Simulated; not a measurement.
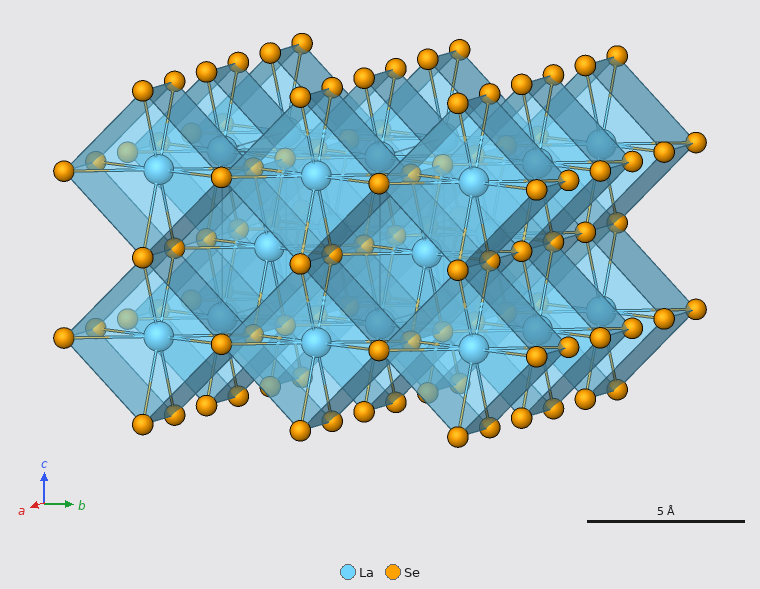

**Figure 1.** The input geometry (polyhedral view of the cell of the calculation, repeated 2 × 2 × 1, seen slightly off an axis; polyhedra are completed across the faces of the cell).

## Geometry relaxation of LaSe₂ (part 1 of 2)

- system: LaSe₂ (6 atoms in the cell)
- method: DFT, r2SCAN+rVV10, plane waves, PAW, no spin polarisation

The structure was built on a prototype by a generator. The geometry comes from this level: PBEsol.

**What the program printed**
```
Warning: the atoms were moved onto the symmetric positions of the space group found under crystal.symmetry.tolerance 1.0e-5 (fractional; no operation is sought that the atoms, as they stand in a round, miss by more than twice it, and no atom is moved by as much as it), and the run uses the moved positions. Before a round's move an operation carried an atom to 6.13e-5 Å from where it should land, the largest such distance. Atom 2 (counting from 0) moved farthest, by 3.06e-5 Å; the longest move in fractions of the cell, of whichever atom, is 0.57 of the tolerance, in 1 round. To run the atoms as typed, lower crystal.symmetry.tolerance until the operations that they miss are no longer found, or set crystal.symmetry.detect: false (a key that needs symmetry detection or time reversal refuses this as the deck is read). The positions used, in the order of the run's atom list: position: [0.5, 0.5, 0.5]; position: [0.0, 0.0, 0.0]; position: [0.7502339372, 2.3954091748351614e-17, 0.5]; position: [0.2497660628, 1.0, 0.5]; position: [0.2502339372, 0.5, 0.0]; position: [0.7497660628, 0.5, 0.0];
Engine: dft, x86_64-unknown-linux-gnu
Pseudopotentials: kind: paw
Pseudopotential: La, paw, valence charge 11, recommended cutoff 500 eV (meta_gga), La.paw
Pseudopotential: Se, paw, valence charge 16, recommended cutoff 500 eV (meta_gga), Se.paw
Functional definition: r2SCAN+rVV10
  parameter k0 = 0.174
  parameter k1 = 0.065
  parameter a1 = 4.9479
  exchange = r2scan_x(k0 = k0, k1 = k1, a1 = a1)
  correlation = r2scan_c + rvv10(11.95, 0.0093)
Crystal: 6 atoms, lattice volume = 169.983 Å³
Basis set: ecut = 500 eV, 4361 PW (Γ), exchange–correlation on 200×180×180 points (64 copies of the dense FFT grid, shifted against one another)
Bands: 52, of which v1, the nominal top of the filled ones, is band 43 counted from 1 (42 counted from 0)
Symmetry: 16 space group operations
Space group: Immm (ITA 71), of the structure as read, at distance tolerance 5.5e-5 Å
k-points: 27 of 64
Non-local potential: La, projectors of the file, l = 0: 3, l = 1: 2, l = 2: 2, l = 3: 3
Non-local potential: Se, projectors of the file, l = 0: 2, l = 1: 2, l = 2: 3, l = 3: 1
PAW form: soft (Blöchl's): semilocal exchange-correlation on the pseudo side does not see the compensation charge
rVV10 density: all electrons in the spheres
PAW frozen core: La, regenerated for the run's functional (the file was generated under x = pbe(κ = 0.804, μ = 0.2195149727645171), c = pbe(β = 0.06672455060314922))
PAW frozen core: Se, regenerated for the run's functional (the file was generated under x = pbe(κ = 0.804, μ = 0.2195149727645171), c = pbe(β = 0.06672455060314922))
PAW one-centre angular grid: La, 974 points (default); XC on 160 Gauss nodes
PAW one-centre angular grid: Se, 590 points (default); XC on 160 Gauss nodes
Initial density: superposition of atomic densities (neutral atoms: chi_scale 0, normalization atom), corrected by the library's trained network
Initial wavefunctions: pseudopotential atomic-orbital guess
Functional: x = r2scan, c = r2scan + rvv10(b = 11.95, C = 0.0093); τ floored in thin density (d = 2e-4 eV/Å³)
SCF iter   1: F=—  HF=-34443.150887 eV  |F-HF|=—  |Δ(HF+E_count)|=         —  Δρ=8.85e-3  dr2=2.80e-1  dr2_τ=2.22e-2  ethr=1.77e-3  ⟨swp⟩=7.4  Hψ=5037  notcnv=0  defer=14
preconditioner: auto → LDOS  [metal: Δε(μ)=0.039 eV  Ē_g=11.422 eV  σ=0.030 eV  W_gap=0.29  n_scr=40 (ndim 8)  ℏωp=18.5 eV  f_vac=0.079  D(μ)=6.11/eV (n_scr^D=40)  β→1.0]
SCF iter   2: F=—  HF=-34443.204912 eV  |F-HF|=—  |Δ(HF+E_count)|=   5.40e-2  Δρ=4.51e-3  dr2=2.71e-2  dr2_τ=3.71e-3  ethr=3.25e-4  ⟨swp⟩=5.3  Hψ=2844  notcnv=0  defer=92
SCF iter   3: F=—  HF=-34443.201976 eV  |F-HF|=—  |Δ(HF+E_count)|=   2.94e-3  Δρ=1.76e-3  dr2=1.23e-2  dr2_τ=5.63e-5  ethr=3.15e-5  ⟨swp⟩=4.6  Hψ=2946  notcnv=0  defer=94
SCF iter   4: F=—  HF=-34443.199108 eV  |F-HF|=—  |Δ(HF+E_count)|=   2.87e-3  Δρ=8.85e-4  dr2=2.30e-3  dr2_τ=4.20e-5  ethr=1.42e-5  ⟨swp⟩=2.8  Hψ=2754  notcnv=0  defer=94
SCF iter   5: F=—  HF=-34443.198344 eV  |F-HF|=—  |Δ(HF+E_count)|=   7.64e-4  Δρ=1.52e-4  dr2=4.63e-5  dr2_τ=2.06e-6  ethr=2.68e-6  ⟨swp⟩=4.2  Hψ=2905  notcnv=0  defer=94
SCF iter   6: F=—  HF=-34443.198310 eV  |F-HF|=—  |Δ(HF+E_count)|=   3.44e-5  Δρ=3.72e-5  dr2=2.89e-6  dr2_τ=6.85e-8  ethr=5.38e-8  ⟨swp⟩=2.0  Hψ=2016  notcnv=0  defer=102
SCF iter   7: F=-34443.198311 eV  HF=-34443.198311 eV  |F-HF|=1.32e-8  |Δ(HF+E_count)|=   1.31e-6  Δρ=5.48e-6  dr2=6.08e-8  dr2_τ=9.45e-10  ethr=1.16e-10  ⟨swp⟩=3.5  Hψ=5882  notcnv=0
SCF 1 converged in 7 iterations: F = -34443.198311 eV  dr2 = 6.08e-8
  greatest PAW one-centre occupation: 1.000 electrons in one spin orbital (limit 2), on the Se atom at site 5 (counted from 0), in its partial waves of l = 2
relax step   1: F+E_penalty+E_count = -34443.19831120 eV  Δ(F+E_penalty+E_count) = +0.000e0 eV  max|allowed force component| = 8.287e-3 eV/Å  Δτ_max = 0.0000 Å  P = +1.897 GPa  Ω = 169.983 Å³  (7 SCF iters, dr2 threshold 1.00e-7 eV, accepted)
Crystal: 6 atoms, lattice volume = 180.052 Å³
Basis set: ecut = 500 eV, 4543 PW (Γ), exchange–correlation on 200×180×180 points (64 copies of the dense FFT grid, shifted against one another)
rVV10 density: all electrons in the spheres
Initial density: handed on by an earlier stage of this run
Initial wavefunctions: those handed on with the density
iter 1 solved again at ethr=6.45e-5 eV; its pass at ethr=3.10e-3 eV (dr2=5.55e-2 eV) is discarded
SCF iter   1: F=—  HF=-34443.104399 eV  |F-HF|=—  |Δ(HF+E_count)|=         —  Δρ=3.35e-3  dr2=5.73e-2  dr2_τ=2.23e-2  ethr=6.45e-5  ⟨swp⟩=3.0  Hψ=7011  notcnv=0  defer=9
preconditioner: auto → LDOS  [metal: Δε(μ)=0.027 eV  Ē_g=10.926 eV  σ=0.030 eV  W_gap=0.21  n_scr=40 (ndim 8)  ℏωp=17.9 eV  f_vac=0.094  D(μ)=6.90/eV (n_scr^D=56)  β→1.0]
SCF iter   2: F=—  HF=-34443.200314 eV  |F-HF|=—  |Δ(HF+E_count)|=   9.59e-2  Δρ=1.46e-3  dr2=4.71e-3  dr2_τ=4.38e-4  ethr=6.45e-5  ⟨swp⟩=4.1  Hψ=2557  notcnv=0
SCF iter   3: F=—  HF=-34443.199684 eV  |F-HF|=—  |Δ(HF+E_count)|=   6.30e-4  Δρ=5.18e-4  dr2=1.03e-3  dr2_τ=1.52e-5  ethr=5.48e-6  ⟨swp⟩=3.8  Hψ=2366  notcnv=0
SCF iter   4: F=—  HF=-34443.199540 eV  |F-HF|=—  |Δ(HF+E_count)|=   1.44e-4  Δρ=1.10e-4  dr2=1.99e-5  dr2_τ=1.23e-6  ethr=1.19e-6  ⟨swp⟩=2.7  Hψ=2359  notcnv=0  defer=1
SCF iter   5: F=—  HF=-34443.199501 eV  |F-HF|=—  |Δ(HF+E_count)|=   3.93e-5  Δρ=4.71e-5  dr2=7.88e-6  dr2_τ=1.43e-7  ethr=2.31e-8  ⟨swp⟩=2.0  Hψ=2569  notcnv=0  defer=1
SCF iter   6: F=-34443.199498 eV  HF=-34443.199498 eV  |F-HF|=2.64e-7  |Δ(HF+E_count)|=   2.87e-6  Δρ=1.41e-5  dr2=3.33e-7  dr2_τ=2.24e-8  ethr=6.98e-10  ⟨swp⟩=3.1  Hψ=5579  notcnv=0
SCF 2 converged in 6 iterations: F = -34443.199498 eV  dr2 = 3.33e-7
relax step   2: F+E_penalty+E_count = -34443.19949809 eV  Δ(F+E_penalty+E_count) = -1.187e-3 eV  max|allowed force component| = 1.861e-4 eV/Å  Δτ_max = 0.0010 Å  P = -1.667 GPa  Ω = 180.052 Å³  energy of the carried Pulay correction = -1.000e-3 eV  (6 SCF iters, dr2 threshold 6.00e-7 eV, accepted)
Crystal: 6 atoms, lattice volume = 175.243 Å³
Basis set: ecut = 500 eV, 4401 PW (Γ), exchange–correlation on 200×180×180 points (64 copies of the dense FFT grid, shifted against one another)
rVV10 density: all electrons in the spheres
iter 1 solved again at ethr=1.38e-5 eV; its pass at ethr=3.10e-3 eV (dr2=1.19e-2 eV) is discarded
SCF iter   1: F=—  HF=-34443.207902 eV  |F-HF|=—  |Δ(HF+E_count)|=         —  Δρ=1.60e-3  dr2=1.27e-2  dr2_τ=4.83e-3  ethr=1.38e-5  ⟨swp⟩=1.8  Hψ=6160  notcnv=0
preconditioner: auto → LDOS  [metal: Δε(μ)=0.037 eV  Ē_g=10.911 eV  σ=0.030 eV  W_gap=0.28  n_scr=40 (ndim 8)  ℏωp=18.2 eV  f_vac=0.079  D(μ)=6.38/eV (n_scr^D=48)  β→1.0]
SCF iter   2: F=—  HF=-34443.227926 eV  |F-HF|=—  |Δ(HF+E_count)|=   2.00e-2  Δρ=7.33e-4  dr2=1.03e-3  dr2_τ=1.12e-4  ethr=1.38e-5  ⟨swp⟩=3.4  Hψ=2433  notcnv=0
SCF iter   3: F=—  HF=-34443.227784 eV  |F-HF|=—  |Δ(HF+E_count)|=   1.42e-4  Δρ=2.53e-4  dr2=2.42e-4  dr2_τ=3.09e-6  ethr=1.19e-6  ⟨swp⟩=2.2  Hψ=2061  notcnv=0
SCF iter   4: F=—  HF=-34443.227691 eV  |F-HF|=—  |Δ(HF+E_count)|=   9.28e-5  Δρ=5.06e-5  dr2=4.23e-6  dr2_τ=2.50e-7  ethr=2.81e-7  ⟨swp⟩=2.5  Hψ=2451  notcnv=0
SCF iter   5: F=—  HF=-34443.227692 eV  |F-HF|=—  |Δ(HF+E_count)|=   1.10e-6  Δρ=2.27e-5  dr2=1.75e-6  dr2_τ=2.98e-8  ethr=6.98e-10  ⟨swp⟩=4.6  Hψ=5105  notcnv=0
SCF iter   6: F=-34443.227692 eV  HF=-34443.227692 eV  |F-HF|=3.69e-8  |Δ(HF+E_count)|=   2.38e-7  Δρ=6.33e-6  dr2=7.29e-8  dr2_τ=3.62e-9  ethr=6.98e-10  ⟨swp⟩=2.9  Hψ=5334  notcnv=0
SCF 3 converged in 6 iterations: F = -34443.227692 eV  dr2 = 7.29e-8
relax step   3: F+E_penalty+E_count = -34443.22769226 eV  Δ(F+E_penalty+E_count) = -2.819e-2 eV  max|allowed force component| = 1.065e-3 eV/Å  Δτ_max = 0.0000 Å  P = -0.076 GPa  Ω = 175.243 Å³  energy of the carried Pulay correction = -5.190e-4 eV  (6 SCF iters, dr2 threshold 6.00e-7 eV, accepted)
Crystal: 6 atoms, lattice volume = 174.986 Å³
rVV10 density: all electrons in the spheres
iter 1 solved again at ethr=5.01e-8 eV; its pass at ethr=3.10e-3 eV (dr2=4.31e-5 eV) is discarded
SCF iter   1: F=—  HF=-34443.227705 eV  |F-HF|=—  |Δ(HF+E_count)|=         —  Δρ=1.00e-4  dr2=3.77e-5  dr2_τ=2.52e-5  ethr=5.01e-8  ⟨swp⟩=2.9  Hψ=6030  notcnv=0
preconditioner: auto → LDOS  [metal: Δε(μ)=0.036 eV  Ē_g=10.951 eV  σ=0.030 eV  W_gap=0.28  n_scr=40 (ndim 8)  ℏωp=18.2 eV  f_vac=0.081  D(μ)=6.42/eV (n_scr^D=48)  β→1.0]
SCF iter   2: F=—  HF=-34443.227824 eV  |F-HF|=—  |Δ(HF+E_count)|=   1.20e-4  Δρ=3.05e-5  dr2=3.40e-6  dr2_τ=2.06e-7  ethr=4.38e-8  ⟨swp⟩=2.0  Hψ=2034  notcnv=0
SCF iter   3: F=—  HF=-34443.227824 eV  |F-HF|=—  |Δ(HF+E_count)|=   6.95e-8  Δρ=1.29e-5  dr2=4.17e-7  dr2_τ=1.70e-8  ethr=3.95e-9  ⟨swp⟩=2.0  Hψ=2575  notcnv=0
SCF iter   4: F=-34443.227824 eV  HF=-34443.227824 eV  |F-HF|=4.59e-8  |Δ(HF+E_count)|=   1.42e-7  Δρ=4.40e-6  dr2=6.39e-8  dr2_τ=1.23e-9  ethr=7.45e-11  ⟨swp⟩=4.9  Hψ=5178  notcnv=0
SCF 4 converged in 4 iterations: F = -34443.227824 eV  dr2 = 6.39e-8
relax step   4: F+E_penalty+E_count = -34443.22782415 eV  Δ(F+E_penalty+E_count) = -1.319e-4 eV  max|allowed force component| = 4.584e-4 eV/Å  Δτ_max = 0.0002 Å  P = +0.009 GPa  Ω = 174.986 Å³  energy of the carried Pulay correction = -4.965e-4 eV  (4 SCF iters, dr2 threshold 6.41e-8 eV, accepted)
rVV10 density: all electrons in the spheres
Initial wavefunctions: pseudopotential atomic-orbital guess (no wavefunctions were taken with the density)
iter 1 solved again at ethr=9.25e-8 eV; its pass at ethr=3.10e-3 eV (dr2=7.95e-5 eV) is discarded
SCF iter   1: F=—  HF=-34443.228333 eV  |F-HF|=—  |Δ(HF+E_count)|=         —  Δρ=4.96e-5  dr2=2.04e-7  dr2_τ=4.40e-7  ethr=9.25e-8  ⟨swp⟩=3.6  Hψ=8431  notcnv=0
preconditioner: auto → LDOS  [metal: Δε(μ)=0.036 eV  Ē_g=10.953 eV  σ=0.030 eV  W_gap=0.28  n_scr=40 (ndim 8)  ℏωp=18.2 eV  f_vac=0.081  D(μ)=6.42/eV (n_scr^D=48)  β→1.0]
SCF iter   2: F=—  HF=-34443.228322 eV  |F-HF|=—  |Δ(HF+E_count)|=   1.15e-5  Δρ=3.26e-6  dr2=1.56e-8  dr2_τ=1.92e-9  ethr=2.37e-10  ⟨swp⟩=2.2  Hψ=2603  notcnv=0
SCF iter   3: F=—  HF=-34443.228322 eV  |F-HF|=—  |Δ(HF+E_count)|=   2.79e-8  Δρ=1.58e-6  dr2=6.11e-9  dr2_τ=7.56e-10  ethr=1.81e-11  ⟨swp⟩=2.0  Hψ=2575  notcnv=0
SCF iter   4: F=—  HF=-34443.228322 eV  |F-HF|=—  |Δ(HF+E_count)|=  6.40e-10  Δρ=7.95e-7  dr2=1.35e-9  dr2_τ=2.20e-10  ethr=7.11e-12  ⟨swp⟩=2.0  Hψ=2570  notcnv=0
SCF iter   5: F=—  HF=-34443.228322 eV  |F-HF|=—  |Δ(HF+E_count)|=  9.09e-10  Δρ=1.96e-7  dr2=1.21e-10  dr2_τ=7.14e-12  ethr=1.57e-12  ⟨swp⟩=2.0  Hψ=2574  notcnv=0
SCF iter   6: F=-34443.228322 eV  HF=-34443.228322 eV  |F-HF|=7.28e-12  |Δ(HF+E_count)|=  7.28e-12  Δρ=4.95e-8  dr2=4.17e-12  dr2_τ=9.04e-13  ethr=1.00e-12  ⟨swp⟩=4.4  Hψ=5015  notcnv=0
SCF 5 converged in 6 iterations: F = -34443.228322 eV  dr2 = 4.17e-12
relax step   5: F+E_penalty+E_count = -34443.22832184 eV  Δ(F+E_penalty+E_count) = -4.977e-4 eV  max|allowed force component| = 5.164e-4 eV/Å  Δτ_max = 0.0000 Å  P = +0.010 GPa  Ω = 174.986 Å³  stress off target by 3.70e-2 GPa  SCF on the basis re-selected at this cell (its energy is not comparable with the rows above)  (6 SCF iters)
```

The r2SCAN+rVV10 relaxation behind this (6 atoms in its input) took 84 s on 2 threads of Intel Xeon Platinum 8488C (Sapphire Rapids), with a peak memory of 1.1 GiB. The command was `dft run input.yaml --threads 2 --pin off --max-ram 2211MiB --backend cpu --events-out ev --progress --plain --runs-dir out`. The host was shared, so the time is rough. The program was a development build.
